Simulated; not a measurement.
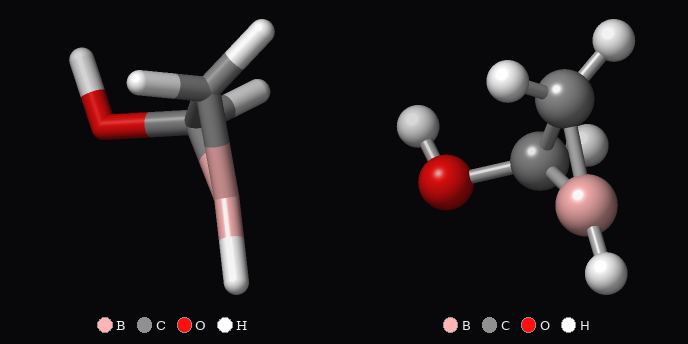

Both panels show the same species.

Computed geometry: PBE0-D4/def2-TZVP optimisation. No frequency run is at hand to confirm it as a minimum.

Identify the structure.

Formula C2H5BO. This geometry has C1 symmetry. Coordination, clear cases only: 1 O bent.

The parts below concern this one geometry. Atoms keep their numbers from picture to picture.

### Geometry

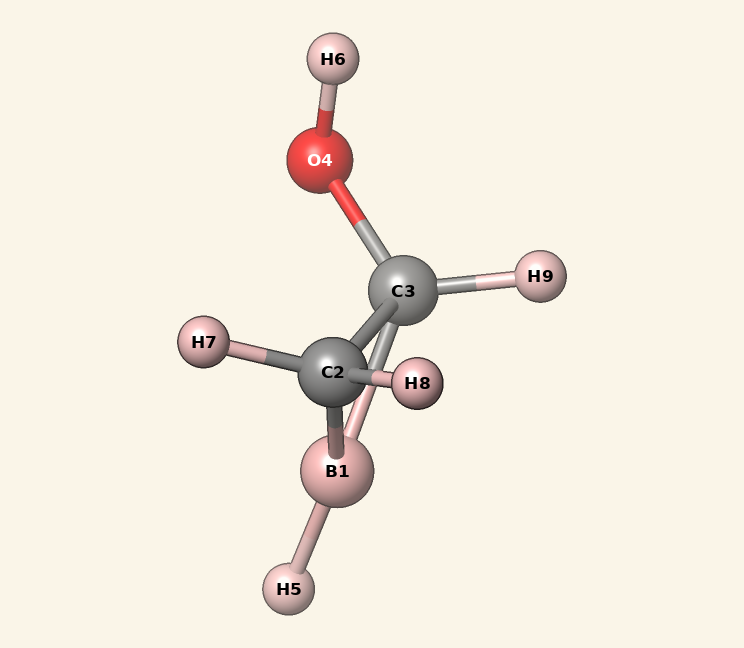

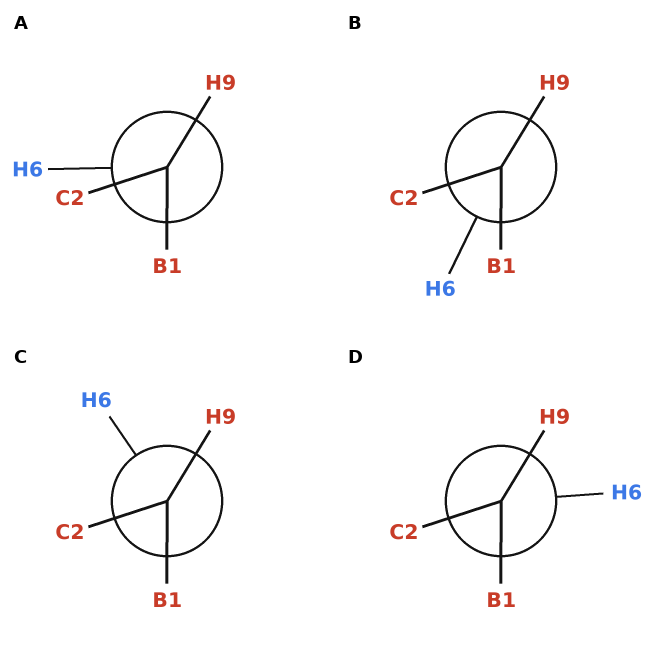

Distant atoms are faded towards the background colour. Bonds that would overlap in a projection are set slightly apart. No frequency run is at hand to confirm it as a minimum.

> Which Newman projection shows the view along C3–O4, with C3 in front?

C. The torsion angle C2–C3–O4–H6 is 74°, synclinal (gauche).

### Dipole moment

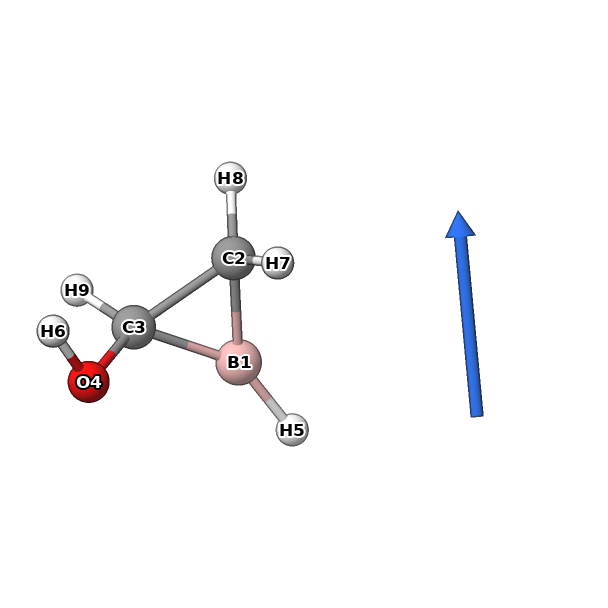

The arrow beside the molecule shows the direction of the dipole moment, from the negative to the positive end (its length means nothing). No frequency run is at hand to confirm it as a minimum. Properties computed with RKS PBE0-D4/def2-TZVP.

> Estimate the dipole moment.

1.82 D; it points from the side of H5 to the side of H8 (the outermost atoms at the two ends).

### Electronic properties

No frequency run is at hand to confirm it as a minimum. Properties computed with RKS PBE0-D4/def2-TZVPP.

Computed properties:

- HOMO energy (Kohn–Sham orbital): −7.39 eV
- LUMO energy (Kohn–Sham orbital): −1.52 eV
- HOMO–LUMO gap: 5.88 eV
- dispersion correction: −10.2 kJ/mol

### Charges

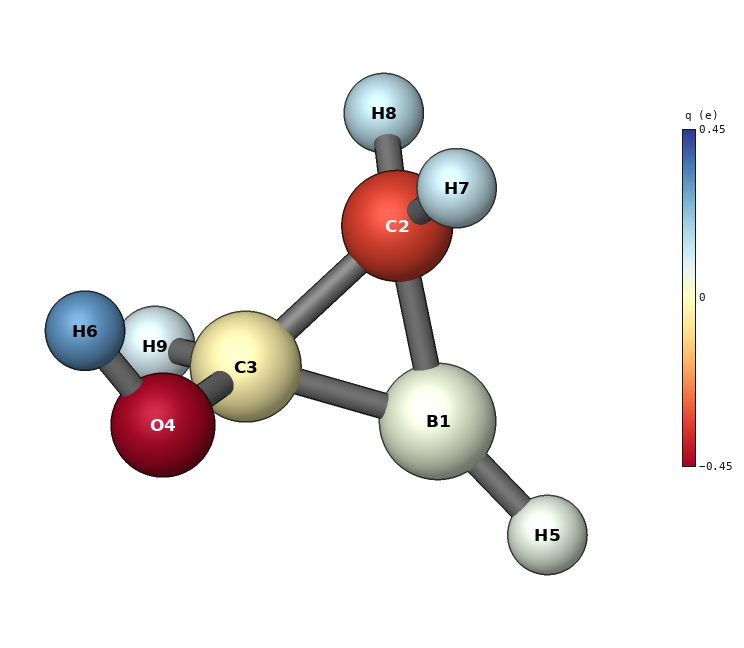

Atoms are coloured by their Mulliken charges. No frequency run is at hand to confirm it as a minimum. Properties computed with RKS PBE0-D4/def2-TZVP.

List the Mulliken charges.

```json
{"atom": "B1", "value (e)": "0.05"}
{"atom": "C2", "value (e)": "−0.33"}
{"atom": "C3", "value (e)": "−0.03"}
{"atom": "O4", "value (e)": "−0.43"}
{"atom": "H5", "value (e)": "0.06"}
{"atom": "H6", "value (e)": "0.31"}
{"atom": "H7", "value (e)": "0.14"}
{"atom": "H8", "value (e)": "0.14"}
{"atom": "H9", "value (e)": "0.10"}
```

Mulliken values depend strongly on the basis set and can even reverse the polarity of a bond.

Wall-clock times with 9 atoms in the input: PBE0-D4/def2-TZVPP, 2.6 s; PBE0-D4/def2-TZVP, 24 s. They ran on 2 threads of Arm Neoverse V2. Launch command: `dft run in.yaml --threads 2 --pin off --events-out ev --progress --plain --max-ram 4352MiB`. Each time covers all that its run computed. The hosts were shared with other jobs. The program was a development build.
